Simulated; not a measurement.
**Run report: Sr8Bi2Ti6O24, single-point calculation (part 1 of 2)**

Sr8Bi2Ti6O24 (defect cell, 40 atoms in the cell), computed with DFT, HSE06, PAW, plane waves (unnamed code).

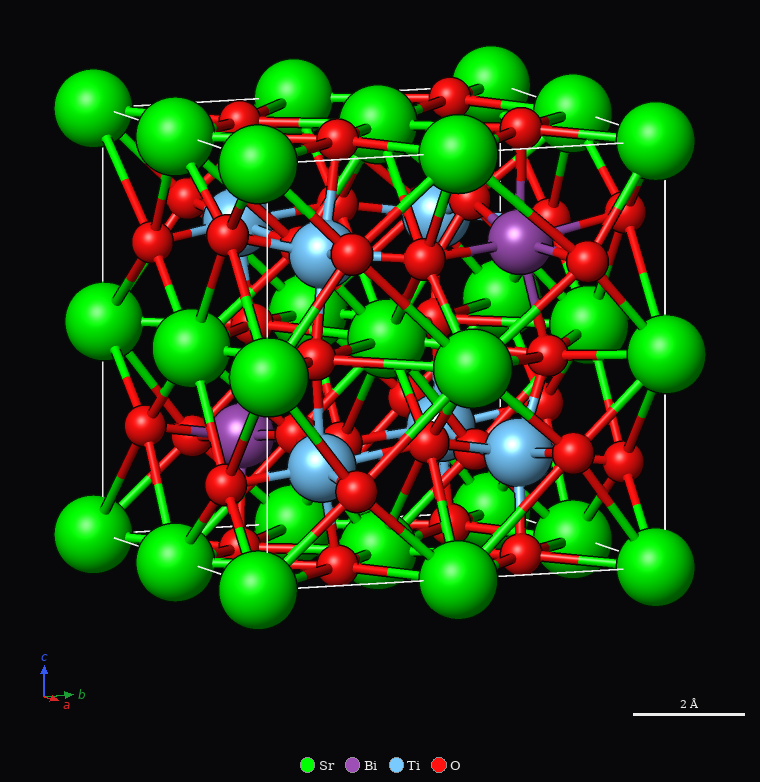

*The structure (ball-and-stick view of the cell of the calculation, seen slightly off an axis).*

**The input**
```yaml
crystal:
  lattice:
    - [7.782821, 0.000000, 0.000000]
    - [0.000000, 7.782821, 0.000000]
    - [0.000000, 0.000000, 7.782821]
  atoms:
    - { symbol: Sr, position: [0.979191, 0.985368, 0.996949] }
    - { symbol: Sr, position: [0.003096, 0.002710, 0.498798] }
    - { symbol: Sr, position: [0.989057, 0.485109, 0.994992] }
    - { symbol: Sr, position: [0.008016, 0.513776, 0.492308] }
    - { symbol: Sr, position: [0.488995, 0.980118, 0.998147] }
    - { symbol: Sr, position: [0.509616, 0.012354, 0.502228] }
    - { symbol: Sr, position: [0.487549, 0.490449, 0.998849] }
    - { symbol: Sr, position: [0.504467, 0.506967, 0.497042] }
    - { symbol: Bi, position: [0.249088, 0.247537, 0.249771] }
    - { symbol: Bi, position: [0.744614, 0.741471, 0.743090] }
    - { symbol: Ti, position: [0.241752, 0.237584, 0.750440] }
    - { symbol: Ti, position: [0.239070, 0.751438, 0.241395] }
    - { symbol: Ti, position: [0.246115, 0.738380, 0.742231] }
    - { symbol: Ti, position: [0.746070, 0.241852, 0.240151] }
    - { symbol: Ti, position: [0.742103, 0.248170, 0.740562] }
    - { symbol: Ti, position: [0.739719, 0.739634, 0.247822] }
    - { symbol: O, position: [0.290760, 0.224699, 0.993512] }
    - { symbol: O, position: [0.221083, 0.284505, 0.506841] }
    - { symbol: O, position: [0.219800, 0.782401, 0.009008] }
    - { symbol: O, position: [0.276039, 0.720809, 0.501510] }
    - { symbol: O, position: [0.728522, 0.288917, 0.004761] }
    - { symbol: O, position: [0.769858, 0.215466, 0.498623] }
    - { symbol: O, position: [0.793336, 0.724140, 0.016452] }
    - { symbol: O, position: [0.737520, 0.812903, 0.471545] }
    - { symbol: O, position: [0.992306, 0.228137, 0.216854] }
    - { symbol: O, position: [0.010210, 0.208807, 0.777241] }
    - { symbol: O, position: [0.005369, 0.767454, 0.279472] }
    - { symbol: O, position: [0.016436, 0.798396, 0.729034] }
    - { symbol: O, position: [0.506241, 0.276741, 0.285236] }
    - { symbol: O, position: [0.503510, 0.288955, 0.724293] }
    - { symbol: O, position: [0.498681, 0.728819, 0.224088] }
    - { symbol: O, position: [0.471604, 0.728396, 0.807844] }
    - { symbol: O, position: [0.275681, 0.992741, 0.290131] }
    - { symbol: O, position: [0.287061, 0.006510, 0.721744] }
    - { symbol: O, position: [0.228439, 0.505381, 0.216328] }
    - { symbol: O, position: [0.218167, 0.499786, 0.775440] }
    - { symbol: O, position: [0.726650, 0.008394, 0.209730] }
    - { symbol: O, position: [0.720105, 0.015963, 0.794108] }
    - { symbol: O, position: [0.764892, 0.501587, 0.288211] }
    - { symbol: O, position: [0.818817, 0.469995, 0.726038] }
  symmetry: { detect: false }
kpoints:
  mp_grid: { grid: [1, 1, 1], shift: [0.25, 0.25, 0.25] }
hamiltonian:
  xc: hse06
scf:
  occupations: { method: fermi_dirac, width: 0.01 }
output:
  forces: true
  eigenvalues: true
  populations: true
  eigenstates: { kpoints: [[0.25, 0.25, 0.25]], e_range: [-6.0, 6.0], localisation: true }
  write_density: true
  write_potential: true
  elf: true
  volumetric_format: npy
```

Run on 8 threads of Intel Xeon, 14 GiB of memory available, shared host.

Run as:
```bash
dft run in.yaml --threads 8 --pin off --max-ram 13300MiB --runs-dir r --events-out ev --progress --plain
```

**What the program printed**
```
Pseudopotentials: kind: paw
Functional definition: HSE06
  parameter a = 0.25
  parameter omega = 0.11/bohr
  exchange = pbe_x - a*pbe_x_sr(omega) + a*exact_x_sr(omega)
  correlation = pbe_c
Crystal: 40 atoms, lattice volume = 471.423 Å³
Basis set: ecut = 420 eV, 9171 PW (Γ), exchange–correlation on 108×108×108 points (8 copies of the dense FFT grid, shifted against one another)
Bands: 203, of which v1, the nominal top of the filled ones, is band 163 counted from 1 (162 counted from 0)
Symmetry: 1 space group operations
k-points: 1
Non-local potential: Sr, projectors of the file, l = 0: 3, l = 1: 2, l = 2: 2
Non-local potential: Bi, projectors of the file, l = 0: 2, l = 1: 2, l = 2: 2, l = 3: 2
Non-local potential: Ti, projectors of the file, l = 0: 3, l = 1: 2, l = 2: 3, l = 3: 1
Non-local potential: O, projectors of the file, l = 0: 2, l = 1: 2, l = 2: 1
PAW form: soft (Blöchl's): semilocal exchange-correlation on the pseudo side does not see the compensation charge
PAW frozen core: Sr, regenerated for the run's functional, and the local potential with it (the file was generated under x = pbe(κ = 0.804, μ = 0.2195149727645171), c = pbe(β = 0.06672455060314922))
PAW frozen core: Bi, regenerated for the run's functional, and the local potential with it (the file was generated under x = pbe(κ = 0.804, μ = 0.2195149727645171), c = pbe(β = 0.06672455060314922))
PAW frozen core: Ti, regenerated for the run's functional, and the local potential with it (the file was generated under x = pbe(κ = 0.804, μ = 0.2195149727645171), c = pbe(β = 0.06672455060314922))
PAW frozen core: O, regenerated for the run's functional, and the local potential with it (the file was generated under x = pbe(κ = 0.804, μ = 0.2195149727645171), c = pbe(β = 0.06672455060314922))
PAW one-centre angular grid: Sr, 110 points (default); XC on 64 Gauss nodes
PAW one-centre angular grid: Bi, 590 points (default); XC on 64 Gauss nodes
PAW one-centre angular grid: Ti, 590 points (default); XC on 64 Gauss nodes
PAW one-centre angular grid: O, 110 points (default); XC on 96 Gauss nodes
Initial density: superposition of atomic densities (neutral atoms: chi_scale 0, normalization atom), corrected by the library's trained network
Initial wavefunctions: pseudopotential atomic-orbital guess
Functional: x = pbe(κ = 0.804, μ = 0.2195149727645171), c = pbe(β = 0.06672455060314922), warm-up for x = pbe(κ = 0.804, μ = 0.2195149727645171) + 0.25 (exact − pbe) at short range (hse, ω = 0.20786987370883472 Å⁻¹), c = pbe(β = 0.06672455060314922); HSE06 as pw.x's `hse` composes it (authors' and Libxc's form: `xc: wpbeh`)
SCF iter   1: F=—  HF=-81810.597361 eV  |F-HF|=—  |Δ(HF+E_count)|=         —  Δρ=5.51e-3  dr2=3.12e-1  ethr=1.77e-3  ⟨swp⟩=20.0  Hψ=1029  notcnv=1
preconditioner: auto → none  [insulator: Δε(μ)=1.285 eV  Ē_g=14.054 eV  σ=0.010 eV  W_gap=1.00  n_scr=146 (ndim 8)  ℏωp=27.7 eV  f_vac=0.000  D(μ)=0.00/eV (n_scr^D=0)]
SCF iter   2: F=—  HF=-81810.532847 eV  |F-HF|=—  |Δ(HF+E_count)|=   6.45e-2  Δρ=2.78e-3  dr2=3.92e-2  ethr=9.57e-5  ⟨swp⟩=10.0  Hψ=571  notcnv=0  defer=1
SCF iter   3: F=—  HF=-81810.525807 eV  |F-HF|=—  |Δ(HF+E_count)|=   7.04e-3  Δρ=8.92e-4  dr2=3.98e-3  ethr=1.20e-5  ⟨swp⟩=10.0  Hψ=533  notcnv=0  defer=1
SCF iter   4: F=—  HF=-81810.525323 eV  |F-HF|=—  |Δ(HF+E_count)|=   4.84e-4  Δρ=2.72e-4  dr2=4.06e-4  ethr=1.22e-6  ⟨swp⟩=8.0  Hψ=596  notcnv=0  defer=2
iter 5 solved again at ethr=6.99e-9 eV; its pass at ethr=1.25e-7 eV (dr2=2.28e-5 eV) is discarded
SCF iter   5: F=-81810.525247 eV  HF=-81810.525258 eV  |F-HF|=1.10e-5  |Δ(HF+E_count)|=   6.50e-5  Δρ=8.91e-5  dr2=2.33e-5  ethr=6.99e-9  ⟨swp⟩=4.0  Hψ=852  notcnv=0
SCF 1 stopped early in 5 iterations: F = -81810.525247 eV  dr2 = 2.33e-5
  greatest PAW one-centre occupation: 0.999 electrons in one spin orbital (limit 2), on the Ti atom at site 13 (counted from 0), in its partial waves of l = 0
Initial density: handed on by an earlier stage of this run
Initial wavefunctions: those handed on with the density
Functional: x = pbe(κ = 0.804, μ = 0.2195149727645171) + 0.25 (exact − pbe) at short range (hse, ω = 0.20786987370883472 Å⁻¹), c = pbe(β = 0.06672455060314922); HSE06 as pw.x's `hse` composes it (authors' and Libxc's form: `xc: wpbeh`)
Exchange kernel: α = 0.2500, screened, ω = 0.2079 Å⁻¹, Wigner–Seitz truncation, v(0) = 760.8953 eV·Å³, q-mesh 1×1×1, nearest image of the exchange supercell L = 7.78 Å, pair-density grid 40×40×40, without the augmentation charges, whose exchange is taken in its separable form (sized by the pseudopotential files, 54×54×54 at the most)
Frozen-core exchange: fock
SCF iter   1: F=—  HF=-81833.535940 eV  |F-HF|=—  |Δ(HF+E_count)|=         —  Δρ=2.35e-2  dr2=3.94e0  ethr=7.16e-8  ⟨swp⟩=14.0  Hψ=1363  notcnv=0
preconditioner: auto → none  [insulator: Δε(μ)=1.910 eV  Ē_g=16.848 eV  σ=0.010 eV  W_gap=1.00  n_scr=146 (ndim 8)  ℏωp=27.7 eV  f_vac=0.000  D(μ)=0.00/eV (n_scr^D=0)]
SCF iter   2: F=—  HF=-81833.297950 eV  |F-HF|=—  |Δ(HF+E_count)|=   2.38e-1  Δρ=2.56e-2  dr2=3.84e0  ethr=7.16e-8  ⟨swp⟩=11.0  Hψ=1274  notcnv=0
SCF iter   3: F=—  HF=-81832.551954 eV  |F-HF|=—  |Δ(HF+E_count)|=   7.46e-1  Δρ=4.28e-3  dr2=9.78e-2  ethr=7.16e-8  ⟨swp⟩=10.0  Hψ=1147  notcnv=0
SCF iter   4: F=—  HF=-81832.728491 eV  |F-HF|=—  |Δ(HF+E_count)|=   1.77e-1  Δρ=3.01e-3  dr2=5.53e-2  ethr=7.16e-8  ⟨swp⟩=5.0  Hψ=936  notcnv=0
SCF iter   5: F=—  HF=-81832.715956 eV  |F-HF|=—  |Δ(HF+E_count)|=   1.25e-2  Δρ=1.12e-3  dr2=9.38e-3  ethr=7.16e-8  ⟨swp⟩=5.0  Hψ=887  notcnv=0
SCF iter   6: F=—  HF=-81832.714645 eV  |F-HF|=—  |Δ(HF+E_count)|=   1.31e-3  Δρ=4.92e-4  dr2=1.15e-3  ethr=7.16e-8  ⟨swp⟩=5.0  Hψ=687  notcnv=0
SCF iter   7: F=—  HF=-81832.717502 eV  |F-HF|=—  |Δ(HF+E_count)|=   2.86e-3  Δρ=4.95e-4  dr2=1.18e-3  ethr=7.16e-8  ⟨swp⟩=5.0  Hψ=654  notcnv=0
SCF iter   8: F=-81832.717209 eV  HF=-81832.717228 eV  |F-HF|=1.96e-5  |Δ(HF+E_count)|=   2.74e-4  Δρ=9.56e-5  dr2=5.34e-5  ethr=7.16e-8  ⟨swp⟩=4.0  Hψ=535  notcnv=0
SCF 2 stopped early in 8 iterations: F = -81832.717209 eV  dr2 = 5.34e-5
  Residual-converged pass: ⟨swp⟩=5.0  Hψ=677  notcnv=0  max |occ|·‖R‖ = 4.9e-6 eV (tolerance 6.7e-6 eV)  dr2=5.26e-5  dr2_onsite=3.55e-6  max |Δocc| = 0.0e0
  greatest PAW one-centre occupation: 1.000 electrons in one spin orbital (limit 2), on the Ti atom at site 13 (counted from 0), in its partial waves of l = 0
hybrid outer 1: dexx = +2.048e-1 eV, tail = 3.66e-4 eV
SCF iter   1: F=—  HF=-81832.712851 eV  |F-HF|=—  |Δ(HF+E_count)|=         —  Δρ=8.22e-5  dr2=2.38e-5  ethr=5.61e-7  ⟨swp⟩=7.0  Hψ=487  notcnv=0
preconditioner: auto → none  [insulator: Δε(μ)=1.765 eV  Ē_g=16.385 eV  σ=0.010 eV  W_gap=1.00  n_scr=146 (ndim 8)  ℏωp=27.7 eV  f_vac=0.000  D(μ)=0.00/eV (n_scr^D=0)]
SCF iter   2: F=—  HF=-81832.712849 eV  |F-HF|=—  |Δ(HF+E_count)|=   1.43e-6  Δρ=3.02e-5  dr2=2.87e-6  ethr=5.70e-9  ⟨swp⟩=4.0  Hψ=467  notcnv=0
SCF iter   3: F=—  HF=-81832.712856 eV  |F-HF|=—  |Δ(HF+E_count)|=   6.59e-6  Δρ=2.27e-5  dr2=2.41e-6  ethr=5.79e-10  ⟨swp⟩=5.0  Hψ=603  notcnv=0
SCF iter   4: F=—  HF=-81832.712855 eV  |F-HF|=—  |Δ(HF+E_count)|=   4.25e-7  Δρ=6.41e-6  dr2=3.22e-7  ethr=5.79e-10  ⟨swp⟩=3.0  Hψ=437  notcnv=0
SCF iter   5: F=—  HF=-81832.712855 eV  |F-HF|=—  |Δ(HF+E_count)|=   5.31e-8  Δρ=2.33e-6  dr2=3.76e-8  ethr=7.23e-11  ⟨swp⟩=3.0  Hψ=464  notcnv=0
SCF iter   6: F=—  HF=-81832.712855 eV  |F-HF|=—  |Δ(HF+E_count)|=   1.41e-7  Δρ=3.54e-6  dr2=5.08e-8  ethr=7.40e-12 (applied; sched 5.69e-12)  ⟨swp⟩=6.0  Hψ=656  notcnv=0
SCF iter   7: F=-81832.712855 eV  HF=-81832.712855 eV  |F-HF|=1.60e-9  |Δ(HF+E_count)|=   1.16e-8  Δρ=7.73e-7  dr2=2.71e-9  ethr=5.69e-12  ⟨swp⟩=4.0  Hψ=478  notcnv=0
SCF 3 converged in 7 iterations: F = -81832.712855 eV  dr2 = 2.71e-9
  Residual-converged pass: ⟨swp⟩=3.0  Hψ=424  notcnv=0  max |occ|·‖R‖ = 1.3e-6 eV (tolerance 2.0e-6 eV)  dr2=2.74e-9  dr2_onsite=1.61e-10  max |Δocc| = 0.0e0
```

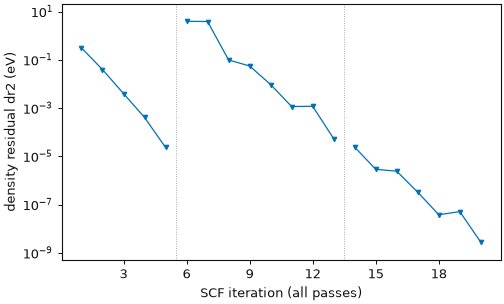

*Convergence of the self-consistent field: density residual dr2 against the SCF iteration. The run starts with a semilocal functional; after that each stretch between dotted lines is one SCF of the hybrid functional between two exact rebuilds of the exchange operator by the outer loop. Early passes are stopped at a loose threshold.*

The passes take 5, 8 and 7 iterations.

Run time: the HSE06 single point behind this (40 atoms in its input) took 37 s (wall time) on 8 threads of Intel Xeon 6975P-C. The machine was shared with other jobs. The unnamed code was a development build.
